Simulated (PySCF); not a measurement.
**C5H11NO2Si2: NMR shielding calculation**

System: C5H11NO2Si2, SMILES C[SiH2]N([SiH3])CC#CC(=O)O.
Method: GIAO PBE0/pcSseg-1 NMR shielding, non-relativistic, gas phase (PySCF 2.14.0).

The geometry comes from this level: GFN2-xTB. It belongs to a series of runs on one base structure; here: H on Si replaced by CH3. Figures and captions count atoms from 1; the log counts them from 0 in places.

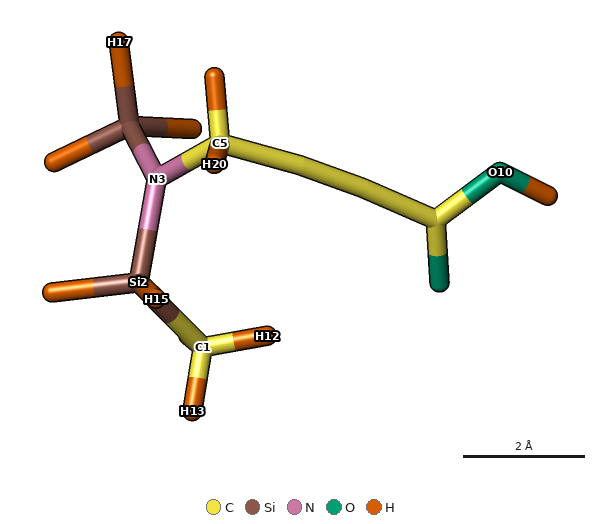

Fig. 1: The structure (stick view, seen on its broad side; atoms are numbered from 1 in the order of the input).

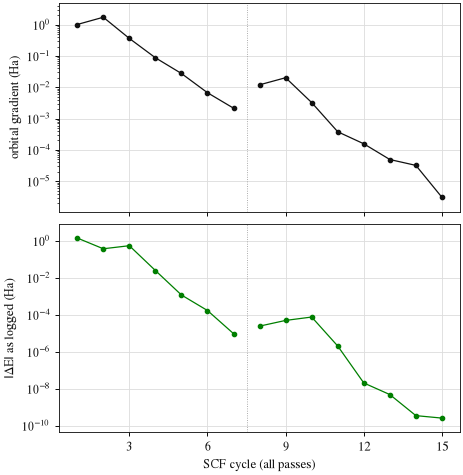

Fig. 2: Convergence of the self-consistent field: orbital gradient and size of the energy change against the SCF cycle. The dotted line marks the change from a coarse to the final integration grid. The first 7 cycles use a coarse grid, the final grid takes over at cycle 8, and the field converges after 15 cycles in all.

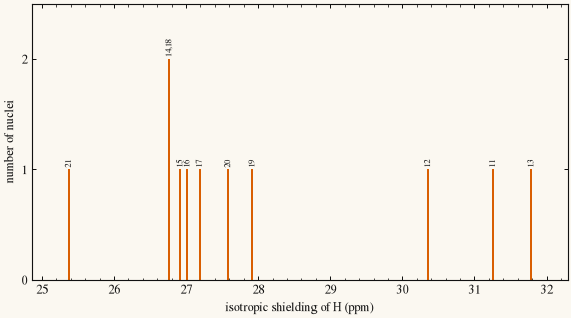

Fig. 3: Isotropic shieldings of the hydrogen nuclei in this fixed geometry, labelled by atom number; shielding grows to the right, so chemical shift grows to the left. The least shielded is H21 (25.4 ppm), the most shielded H13 (31.8 ppm).

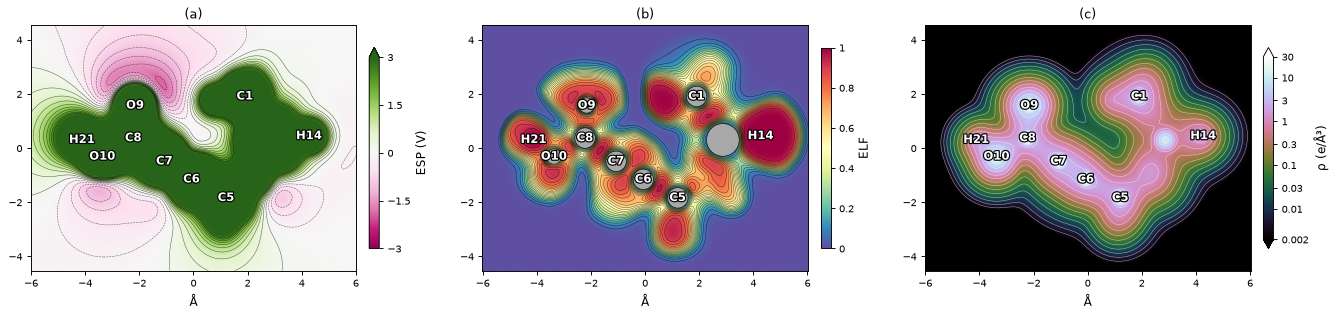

Fig. 4: (a) molecular electrostatic potential; (b) ELF; (c) electron density on the plane of atoms C7, C8 and O9. Grey discs, where drawn, cover atomic cores. Atoms in the plane: C, O and H.

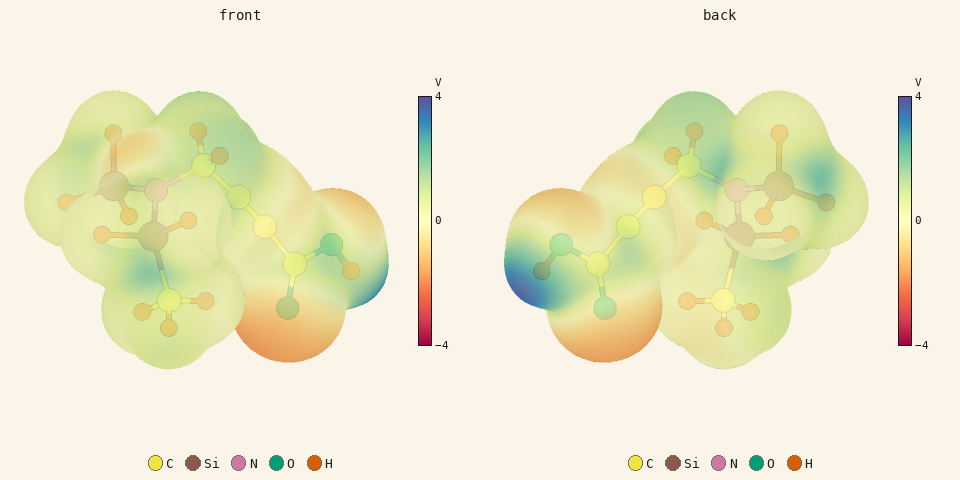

Fig. 5: The electrostatic potential painted on the density surface at 0.004 e/bohr³, seen at a tilt and from behind; the colour scale runs from red (negative) to blue (positive).

The input and output of the run follow.

### The input
```
{"job": {"kind": "nmr", "xc": "PBE0", "basis": "pcSseg-1"}, "charge": 0, "multiplicity": 1}
C     -1.800625    -1.381937    -0.341270
Si    -1.959415     0.010805     0.932876
N     -0.764298     1.270844     0.714006
Si    -0.770595     2.355459    -0.641110
C      0.503103     1.110610     1.400812
C      1.333763     0.109454     0.768744
C      1.933476    -0.749300     0.173983
C      2.574562    -1.815523    -0.539594
O      1.984210    -2.659703    -1.164430
O      3.909998    -1.773680    -0.435875
H     -1.978763    -1.007259    -1.346096
H     -0.809725    -1.828614    -0.332378
H     -2.521505    -2.171520    -0.152157
H     -3.250906     0.692749     0.823505
H     -1.746263    -0.481063     2.300488
H     -2.173166     2.594361    -0.956658
H     -0.093205     3.570919    -0.175850
H     -0.049084     1.816136    -1.800121
H      1.041227     2.064382     1.415819
H      0.326293     0.801566     2.437820
H      4.301997    -2.511743    -0.928282
```

The first line tells a small driver script what to run in PySCF; the rest is the geometry in Å.

Run as:
```bash
OMP_NUM_THREADS=1 python <driver script> task.json out
```

### Log
```
coarse grid: 18736 points
cycle   1  E = -980.2716553071  dE =  1.427e+00  |g| = 1.015e+00  |ddm| = 4.599e+00
cycle   2  E = -979.8979543816  dE =  3.737e-01  |g| = 1.732e+00  |ddm| = 2.426e+00
cycle   3  E = -980.4446167680  dE = -5.467e-01  |g| = 3.646e-01  |ddm| = 1.734e+00
cycle   4  E = -980.4694566780  dE = -2.484e-02  |g| = 8.788e-02  |ddm| = 3.234e-01
cycle   5  E = -980.4706311002  dE = -1.174e-03  |g| = 2.760e-02  |ddm| = 8.043e-02
cycle   6  E = -980.4708003337  dE = -1.692e-04  |g| = 6.705e-03  |ddm| = 3.498e-02
cycle   7  E = -980.4708098174  dE = -9.484e-06  |g| = 2.149e-03  |ddm| = 7.952e-03
final grid: 172392 points
cycle   8  E = -980.5474009157  dE = -2.420e-05  |g| = 1.200e-02  |ddm| = 5.580e-02
cycle   9  E = -980.5473516022  dE =  4.931e-05  |g| = 2.024e-02  |ddm| = 2.492e-02
cycle  10  E = -980.5474267853  dE = -7.518e-05  |g| = 3.247e-03  |ddm| = 1.693e-02
cycle  11  E = -980.5474288085  dE = -2.023e-06  |g| = 3.791e-04  |ddm| = 2.430e-03
cycle  12  E = -980.5474288287  dE = -2.025e-08  |g| = 1.564e-04  |ddm| = 3.434e-04
cycle  13  E = -980.5474288335  dE = -4.761e-09  |g| = 4.920e-05  |ddm| = 1.406e-04
cycle  14  E = -980.5474288338  dE = -3.449e-10  |g| = 3.193e-05  |ddm| = 5.760e-05
cycle  15  E = -980.5474288341  dE = -2.537e-10  |g| = 3.047e-06  |ddm| = 2.496e-05
converged SCF energy = -980.5474288341

GIAO shielding tensors (ppm)
atom      isotropic    diamagn.    paramagn.     s11        s22        s33       span
  0 C      187.763     256.751     -68.988    179.134    188.253    195.902     16.769
  1 Si     361.802     881.690    -519.889    310.600    355.743    419.061    108.461
  2 N      245.085     330.534     -85.449    224.619    251.826    258.810     34.190
  3 Si     395.743     881.862    -486.119    345.519    369.124    472.587    127.069
  4 C      143.395     246.004    -102.609    126.096    131.026    173.063     46.967
  5 C       87.836     269.502    -181.666      0.979     12.420    250.109    249.131
  6 C      104.549     254.250    -149.701     26.687     35.937    251.022    224.336
  7 C       27.693     256.400    -228.707    -73.916     78.360     78.636    152.552
  8 O     -118.678     406.083    -524.761   -375.647   -238.511    258.124    633.771
  9 O      120.033     389.271    -269.237    -37.098    144.538    252.661    289.759
 10 H       31.253      33.439      -2.186     27.385     29.400     36.973      9.588
 11 H       30.354      35.424      -5.071     24.495     29.042     37.523     13.029
 12 H       31.787      29.956       1.831     27.559     27.826     39.975     12.416
 13 H       26.746      30.063      -3.316     22.661     25.521     32.056      9.395
 14 H       26.919      30.454      -3.536     23.536     25.559     31.662      8.126
 15 H       27.016      30.528      -3.512     23.372     25.641     32.035      8.663
 16 H       27.187      30.099      -2.911     23.778     24.990     32.793      9.015
 17 H       26.783      31.568      -4.785     23.074     25.663     31.611      8.537
 18 H       27.917      29.949      -2.032     22.863     27.242     33.648     10.785
 19 H       27.581      29.342      -1.761     22.806     26.749     33.189     10.383
 20 H       25.372      27.769      -2.397     19.918     22.404     33.793     13.875
```

### Key numbers

| quantity | value |
| --- | --- |
| outcome | converged |
| total energy | −980.547429 hartree |
| HOMO | −7.21 eV |
| LUMO | −1.31 eV |
| dipole moment | 1.31 D |
| isotropic shielding, C | 27.7 to 187.8 ppm |
| isotropic shielding, Si | 361.8 to 395.7 ppm |
| isotropic shielding, N | 245.1 ppm |
| isotropic shielding, O | −118.7 to 120.0 ppm |
| isotropic shielding, H | 25.4 to 31.8 ppm |
| hardware | 1 CPU thread, shared host |
| wall time | 2.2 min |
| peak memory | 1.1 GiB |

Hardware used: one thread of Arm Neoverse N1. The machine was shared with other jobs.
